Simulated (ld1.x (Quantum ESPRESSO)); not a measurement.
## Pseudopotential generation, with input and output: Tb

Terbium (Tb, Z = 65), core [Kr] 4d10 5s2, reference valence 4f9 5p6 5d0 6s2 6p0, valence charge 17. Level asked for: PAW potential, PBE, non-relativistic, made with ld1.x (Quantum ESPRESSO) 7.5.

### Input file
```
 &input
   title='Tb', zed=65., rel=0, dft='PBE', iswitch=3,
   config='[Xe] 4f9 5d0 6s2 6p0',
   nld=4, rlderiv=4.35, eminld=-4.0, emaxld=5.0, deld=0.02
 /
 &inputp
   pseudotype=3, lpaw=.true., tm=.true., lloc=-1, rcloc=2.65,
   nlcc=.false.,
   which_augfun='BESSEL', rmatch_augfun=0.95,
   file_pseudopw='Tb.UPF', file_wfcaegen='ae.wfc', file_wfcncgen='nc.wfc', file_beta='beta', file_chi='chi', file_wfcusgen='us.wfc'
 /
8
6S  1  0   2.00   0.00  3.45  4.00  0.0
6S  1  0   0.00   2.90  3.45  4.00  0.0
5P  2  1   6.00   0.00  2.15  2.50  0.0
6P  3  1   0.00   0.00  2.15  2.50  0.0
5D  3  2   0.00   0.00  2.60  3.35  0.0
5D  3  2   0.00   0.80  2.60  3.35  0.0
4F  4  3   9.00   0.00  1.25  1.55  0.0
4F  4  3   0.00  -0.10  1.25  1.55  0.0
 &test
   configts(1)='4f9 5p6 5d0 6s2 6p0'
 /
```

Hardware: 1 CPU thread, shared host.

Launched with:
```bash
ld1.x < Tb.in > Tb.out
```

### Log
```
     Program LD1 v.7.5
     --------------------------- All-electron run ----------------------------

     Tb

     atomic number is 65.00
     dft =PBE   lsd =0 sic =0 latt =0  beta=0.20 tr2=1.0E-14
     Exchange-correlation= PBE
                           (   1   4   3   4   0   0   0)
     mesh =1263 r(mesh) =  99.54529 a.u. xmin = -7.00 dx = 0.01250
     1 Ry =  13.60569312 eV

     n l     nl                  e(Ry)          e(Ha)          e(eV)
     1 0     1S 1( 2.00)     -3573.7357     -1786.8679    -48623.1515
     2 0     2S 1( 2.00)      -570.6342      -285.3171     -7763.8740
     2 1     2P 1( 6.00)      -543.3459      -271.6729     -7392.5973
     3 0     3S 1( 2.00)      -125.8088       -62.9044     -1711.7161
     3 1     3P 1( 6.00)      -113.6121       -56.8061     -1545.7719
     4 0     4S 1( 2.00)       -24.3122       -12.1561      -330.7847
     4 1     4P 1( 6.00)       -19.5133        -9.7567      -265.4922
     3 2     3D 1(10.00)       -90.8914       -45.4457     -1236.6403
     5 0     5S 1( 2.00)        -3.0199        -1.5099       -41.0876
     5 1     5P 1( 6.00)        -1.7657        -0.8829       -24.0242
     4 2     4D 1(10.00)       -10.9443        -5.4721      -148.9047
     4 3     4F 1( 9.00)        -0.4959        -0.2479        -6.7467
     5 2     5D 1( 0.00)        -0.1459        -0.0729        -1.9848
     6 0     6S 1( 2.00)        -0.2547        -0.1273        -3.4648
     6 1     6P 1( 0.00)        -0.0983        -0.0492        -1.3378

     final scf error:  5.4E-15 reached in  31 iterations

     Etot =  -22459.208681 Ry,  -11229.604340 Ha, -305573.101096 eV

     Ekin =   22452.527555 Ry,   11226.263778 Ha,  305482.199755 eV
     Encl =  -53343.347108 Ry,  -26671.673554 Ha, -725773.210911 eV
     Eh   =    8923.087514 Ry,    4461.543757 Ha,  121404.790429 eV
     Exc  =    -491.476642 Ry,    -245.738321 Ha,   -6686.880370 eV

     normalization and overlap integrals

     s(1S/1S) =  1.000000  <r> =   0.0233  <r2> =    0.0007  r(max) =   0.0154
     s(2S/2S) =  1.000000  <r> =   0.0993  <r2> =    0.0116  r(max) =   0.0842
     s(2P/2P) =  1.000000  <r> =   0.0842  <r2> =    0.0086  r(max) =   0.0656
     s(3S/3S) =  1.000000  <r> =   0.2557  <r2> =    0.0745  r(max) =   0.2347
     s(3P/3P) =  1.000000  <r> =   0.2455  <r2> =    0.0697  r(max) =   0.2233
     s(4S/4S) =  1.000000  <r> =   0.5771  <r2> =    0.3756  r(max) =   0.5356
     s(4P/4P) =  1.000000  <r> =   0.5905  <r2> =    0.3963  r(max) =   0.5423
     s(3D/3D) =  1.000000  <r> =   0.2176  <r2> =    0.0555  r(max) =   0.1783
     s(5S/5S) =  1.000000  <r> =   1.4263  <r2> =    2.2909  r(max) =   1.2689
     s(5P/5P) =  1.000000  <r> =   1.6199  <r2> =    2.9894  r(max) =   1.3849
     s(4D/4D) =  1.000000  <r> =   0.6248  <r2> =    0.4529  r(max) =   0.5491
     s(4F/4F) =  1.000000  <r> =   0.8544  <r2> =    0.9835  r(max) =   0.5423
     s(5D/5D) =  1.000000  <r> =   3.1442  <r2> =   12.5221  r(max) =   2.0403
     s(6S/6S) =  1.000000  <r> =   4.4395  <r2> =   22.3829  r(max) =   3.8118
     s(6P/6P) =  1.000000  <r> =   5.9326  <r2> =   40.4388  r(max) =   4.8945

     ------------------------ End of All-electron run ------------------------

     --------------------- Generating PAW atomic setup --------------------

      Generating local potential from pseudized AE potential:
      Matching radius rcloc =   2.6500

      Local pseudo, rcloc= 2.653 Estimated cut-off energy=     3.54 Ry

      Computing core charge for PAW:

       r > 0.82 : true rho core
       r < 0.82 : rho core = a sin(br)/r    a=  41.03  b=   3.20

      Integrated core pseudo-charge :  15.83
      Wfc-us  6S rcutus= 3.958  Estimated cut-off energy=     7.92 Ry
      Wfc-us  6S rcutus= 3.958  Estimated cut-off energy=     3.46 Ry
      Wfc-us  5P rcutus= 2.523  Estimated cut-off energy=    13.35 Ry
      Wfc-us  6P rcutus= 2.523  Estimated cut-off energy=    24.53 Ry
      Wfc-us  5D rcutus= 3.322  Estimated cut-off energy=    10.36 Ry
      Wfc-us  5D rcutus= 3.322  Estimated cut-off energy=    18.81 Ry
      Wfc-us  4F rcutus= 1.569  Estimated cut-off energy=    65.02 Ry
      Wfc-us  4F rcutus= 1.569  Estimated cut-off energy=    76.78 Ry

     Required augmentation: BESSEL   radius:    0.950000
     Suggested rho cutoff for augmentation: 170.65 Ry

     Estimated PAW energy = -660.835283 Ryd

     The PAW screened D coefficients
     2.46409    -4.31115     0.00000     0.00000     0.00000     0.00000
     0.00000     0.00000
    -4.31115     8.22687     0.00000     0.00000     0.00000     0.00000
     0.00000     0.00000
     0.00000     0.00000    -0.82004    -0.01456     0.00000     0.00000
     0.00000     0.00000
     0.00000     0.00000    -0.01456    -0.08001     0.00000     0.00000
     0.00000     0.00000
     0.00000     0.00000     0.00000     0.00000    -0.15424    -0.05811
     0.00000     0.00000
     0.00000     0.00000     0.00000     0.00000    -0.05811    -0.50376
     0.00000     0.00000
     0.00000     0.00000     0.00000     0.00000     0.00000     0.00000
    -2.83587    -1.37134
     0.00000     0.00000     0.00000     0.00000     0.00000     0.00000
    -1.37134    -0.67557

     The PAW descreened D coefficients (US)
    -9.79792    22.73567     0.00000     0.00000     0.00000     0.00000
     0.00000     0.00000
    22.73567   -42.45061     0.00000     0.00000     0.00000     0.00000
     0.00000     0.00000
     0.00000     0.00000     0.88566    -1.49597     0.00000     0.00000
     0.00000     0.00000
     0.00000     0.00000    -1.49597    -1.08347     0.00000     0.00000
     0.00000     0.00000
     0.00000     0.00000     0.00000     0.00000     2.98534    -0.59211
     0.00000     0.00000
     0.00000     0.00000     0.00000     0.00000    -0.59211    -4.92460
     0.00000     0.00000
     0.00000     0.00000     0.00000     0.00000     0.00000     0.00000
     3.97951     2.31462
     0.00000     0.00000     0.00000     0.00000     0.00000     0.00000
     2.31462     1.32425

     ------------------- End of pseudopotential generation -------------------

     --------------------------- All-electron run ----------------------------

     Tb

     atomic number is 65.00
     dft = SLA  PW   PBX  PBC   lsd =0 sic =0 latt =0  beta=0.20 tr2=1.0E-14
     Exchange-correlation=  SLA  PW   PBX  PBC
                           (   1   4   3   4   0   0   0)
     mesh =1263 r(mesh) =  99.54529 a.u. xmin = -7.00 dx = 0.01250
     1 Ry =  13.60569312 eV

     n l     nl                  e(Ry)          e(Ha)          e(eV)
     1 0     1S 1( 2.00)     -3573.7357     -1786.8679    -48623.1515
     2 0     2S 1( 2.00)      -570.6342      -285.3171     -7763.8740
     2 1     2P 1( 6.00)      -543.3459      -271.6729     -7392.5973
     3 0     3S 1( 2.00)      -125.8088       -62.9044     -1711.7161
     3 1     3P 1( 6.00)      -113.6121       -56.8061     -1545.7719
     4 0     4S 1( 2.00)       -24.3122       -12.1561      -330.7847
     4 1     4P 1( 6.00)       -19.5133        -9.7567      -265.4922
     3 2     3D 1(10.00)       -90.8914       -45.4457     -1236.6403
     5 0     5S 1( 2.00)        -3.0199        -1.5099       -41.0876
     5 1     5P 1( 6.00)        -1.7657        -0.8829       -24.0242
     4 2     4D 1(10.00)       -10.9443        -5.4721      -148.9047
     4 3     4F 1( 9.00)        -0.4959        -0.2479        -6.7467
     5 2     5D 1( 0.00)        -0.1459        -0.0729        -1.9848
     6 0     6S 1( 2.00)        -0.2547        -0.1273        -3.4648
     6 1     6P 1( 0.00)        -0.0983        -0.0492        -1.3378

     final scf error:  5.4E-15 reached in  31 iterations

     Etot =  -22459.208681 Ry,  -11229.604340 Ha, -305573.101096 eV

     Ekin =   22452.527555 Ry,   11226.263778 Ha,  305482.199755 eV
     Encl =  -53343.347108 Ry,  -26671.673554 Ha, -725773.210911 eV
     Eh   =    8923.087514 Ry,    4461.543757 Ha,  121404.790429 eV
     Exc  =    -491.476642 Ry,    -245.738321 Ha,   -6686.880370 eV

     normalization and overlap integrals

     s(1S/1S) =  1.000000  <r> =   0.0233  <r2> =    0.0007  r(max) =   0.0154
     s(2S/2S) =  1.000000  <r> =   0.0993  <r2> =    0.0116  r(max) =   0.0842
     s(2P/2P) =  1.000000  <r> =   0.0842  <r2> =    0.0086  r(max) =   0.0656
     s(3S/3S) =  1.000000  <r> =   0.2557  <r2> =    0.0745  r(max) =   0.2347
     s(3P/3P) =  1.000000  <r> =   0.2455  <r2> =    0.0697  r(max) =   0.2233
     s(4S/4S) =  1.000000  <r> =   0.5771  <r2> =    0.3756  r(max) =   0.5356
     s(4P/4P) =  1.000000  <r> =   0.5905  <r2> =    0.3963  r(max) =   0.5423
     s(3D/3D) =  1.000000  <r> =   0.2176  <r2> =    0.0555  r(max) =   0.1783
     s(5S/5S) =  1.000000  <r> =   1.4263  <r2> =    2.2909  r(max) =   1.2689
     s(5P/5P) =  1.000000  <r> =   1.6199  <r2> =    2.9894  r(max) =   1.3849
     s(4D/4D) =  1.000000  <r> =   0.6248  <r2> =    0.4529  r(max) =   0.5491
     s(4F/4F) =  1.000000  <r> =   0.8544  <r2> =    0.9835  r(max) =   0.5423
     s(5D/5D) =  1.000000  <r> =   3.1442  <r2> =   12.5221  r(max) =   2.0403
     s(6S/6S) =  1.000000  <r> =   4.4395  <r2> =   22.3829  r(max) =   3.8118
     s(6P/6P) =  1.000000  <r> =   5.9326  <r2> =   40.4388  r(max) =   4.8945

     ------------------------ End of All-electron run ------------------------

     Computing logarithmic derivative in   4.34655

       Warning: n=1, l=0 expected 0 nodes, found 1
       Setting wfc to zero for this iteration
       (This warning will only be printed once per wavefunction)

       Zero norm: self consistency problem; state:  4 (l=  0, j=0.0)

       Warning: n=4, l=3 expected 0 nodes, found 1
       Setting wfc to zero for this iteration
       (This warning will only be printed once per wavefunction)

       Zero norm: self consistency problem; state:  1 (l=  3, j=0.0)

       Warning: n=2, l=1 expected 0 nodes, found 1
       Setting wfc to zero for this iteration
       (This warning will only be printed once per wavefunction)

       Zero norm: self consistency problem; state:  4 (l=  0, j=0.0)
       Zero norm: self consistency problem; state:  1 (l=  3, j=0.0)
       Zero norm: self consistency problem; state:  4 (l=  0, j=0.0)
       Zero norm: self consistency problem; state:  1 (l=  3, j=0.0)
       Zero norm: self consistency problem; state:  2 (l=  1, j=0.0)
       Zero norm: self consistency problem; state:  4 (l=  0, j=0.0)
       Zero norm: self consistency problem; state:  1 (l=  3, j=0.0)
       Zero norm: self consistency problem; state:  2 (l=  1, j=0.0)
       Zero norm: self consistency problem; state:  4 (l=  0, j=0.0)
       Zero norm: self consistency problem; state:  1 (l=  3, j=0.0)
       Zero norm: self consistency problem; state:  2 (l=  1, j=0.0)
       Zero norm: self consistency problem; state:  4 (l=  0, j=0.0)
       Zero norm: self consistency problem; state:  1 (l=  3, j=0.0)
       Zero norm: self consistency problem; state:  2 (l=  1, j=0.0)
       Zero norm: self consistency problem; state:  4 (l=  0, j=0.0)
       Zero norm: self consistency problem; state:  1 (l=  3, j=0.0)
       Zero norm: self consistency problem; state:  2 (l=  1, j=0.0)
       Zero norm: self consistency problem; state:  4 (l=  0, j=0.0)
       Zero norm: self consistency problem; state:  1 (l=  3, j=0.0)
       Zero norm: self consistency problem; state:  2 (l=  1, j=0.0)
       Zero norm: self consistency problem; state:  4 (l=  0, j=0.0)
       Zero norm: self consistency problem; state:  1 (l=  3, j=0.0)
       Zero norm: self consistency problem; state:  2 (l=  1, j=0.0)
       Zero norm: self consistency problem; state:  4 (l=  0, j=0.0)
       Zero norm: self consistency problem; state:  1 (l=  3, j=0.0)
       Zero norm: self consistency problem; state:  2 (l=  1, j=0.0)
       Zero norm: self consistency problem; state:  4 (l=  0, j=0.0)
       Zero norm: self consistency problem; state:  1 (l=  3, j=0.0)
       Zero norm: self consistency problem; state:  2 (l=  1, j=0.0)
       Zero norm: self consistency problem; state:  4 (l=  0, j=0.0)
       Zero norm: self consistency problem; state:  1 (l=  3, j=0.0)
       Zero norm: self consistency problem; state:  2 (l=  1, j=0.0)
       Zero norm: self consistency problem; state:  4 (l=  0, j=0.0)
       Zero norm: self consistency problem; state:  1 (l=  3, j=0.0)
       Zero norm: self consistency problem; state:  2 (l=  1, j=0.0)
       Zero norm: self consistency problem; state:  4 (l=  0, j=0.0)
       Zero norm: self consistency problem; state:  1 (l=  3, j=0.0)
       Zero norm: self consistency problem; state:  2 (l=  1, j=0.0)
       Zero norm: self consistency problem; state:  4 (l=  0, j=0.0)
       Zero norm: self consistency problem; state:  1 (l=  3, j=0.0)
       Zero norm: self consistency problem; state:  2 (l=  1, j=0.0)
       Zero norm: self consistency problem; state:  4 (l=  0, j=0.0)
       Zero norm: self consistency problem; state:  1 (l=  3, j=0.0)
       Zero norm: self consistency problem; state:  2 (l=  1, j=0.0)
       Zero norm: self consistency problem; state:  4 (l=  0, j=0.0)
       Zero norm: self consistency problem; state:  1 (l=  3, j=0.0)
       Zero norm: self consistency problem; state:  2 (l=  1, j=0.0)
       Zero norm: self consistency problem; state:  4 (l=  0, j=0.0)
       Zero norm: self consistency problem; state:  1 (l=  3, j=0.0)
       Zero norm: self consistency problem; state:  2 (l=  1, j=0.0)
       Zero norm: self consistency problem; state:  4 (l=  0, j=0.0)
       Zero norm: self consistency problem; state:  1 (l=  3, j=0.0)
       Zero norm: self consistency problem; state:  2 (l=  1, j=0.0)
       Zero norm: self consistency problem; state:  4 (l=  0, j=0.0)
       Zero norm: self consistency problem; state:  1 (l=  3, j=0.0)
       Zero norm: self consistency problem; state:  2 (l=  1, j=0.0)
       Zero norm: self consistency problem; state:  4 (l=  0, j=0.0)

 %%%%%%%%%%%%%%%%%%%%%%%%%%%%%%%%%%%%%%%%%%%%%%%%%%%%%%%%%%%%%%%%%%%%%%%%%%%%%%
     Error in routine run_pseudo (1):
     Errors in PS-KS equation
 %%%%%%%%%%%%%%%%%%%%%%%%%%%%%%%%%%%%%%%%%%%%%%%%%%%%%%%%%%%%%%%%%%%%%%%%%%%%%%

     stopping ...
```

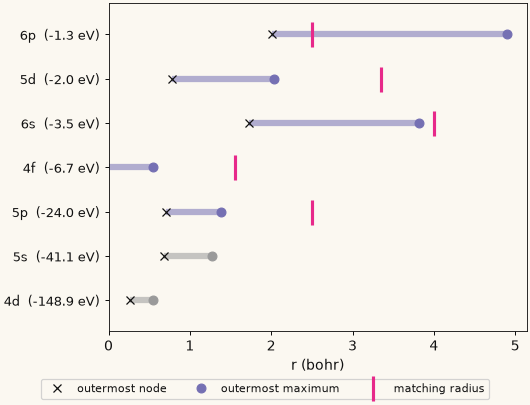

Outer shells of the all-electron reference atom: each bar runs from the outermost node (or the nucleus) to the outermost maximum of u(r); the tick is the radius chosen for the pseudo-wave. Shells without a tick have no pseudo-wave of their own. Levels, nodes and maxima are from ld1.x, non-relativistic.

- Radii against the shells: 5p: 2.50 bohr, outside the maximum; 4f: 1.55 bohr, outside the maximum; 6s: 4.00 bohr, outside the maximum; 5d: 3.35 bohr, outside the maximum; 6p: 2.50 bohr, between node and maximum.

### Outcome

- outcome: ended with an error
- wall time: 0.8 s

### Diagnosis

The generator stopped with the message “run_pseudo: Errors in PS-KS equation”. In words: the pseudo-atom solver did not find the valence states with the expected number of nodes, which is the usual sign of a ghost state.
